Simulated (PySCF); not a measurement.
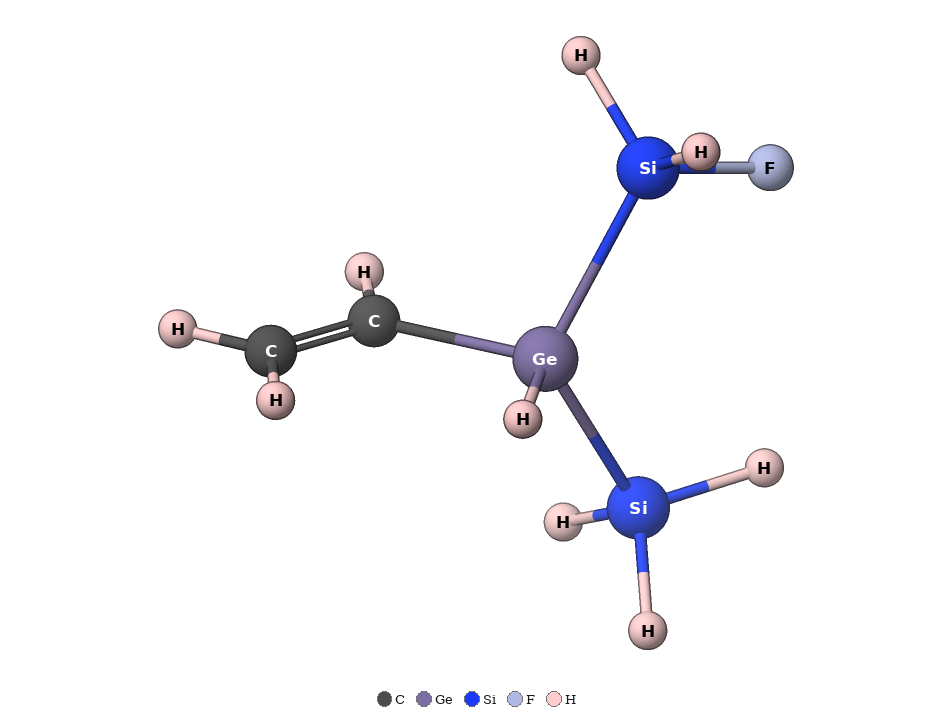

The computed structure is the end point of a GFN2-xTB optimisation. No frequency run is at hand to confirm it as a minimum. Properties computed with PBE0/pcSseg-1, gas phase (PySCF 2.14.0).

Q: What is the HOMO energy (Kohn–Sham orbital)?

A: −7.64 eV.

Q: What is the HOMO–LUMO gap?

A: 6.71 eV.

Q: What is the dipole moment?

A: 1.77 D.

The geometry is semi-empirical. Around Ge, Si such bond lengths and angles can be off by a tenth of an ångström or more and by several degrees, and values that hang on the shape move with them.

Timing: the PBE0/pcSseg-1 NMR shielding run behind this (15 atoms in its input) needed 51 s on one thread of Arm Neoverse N1, with a peak memory of 0.98 GiB. The host was shared with other jobs.
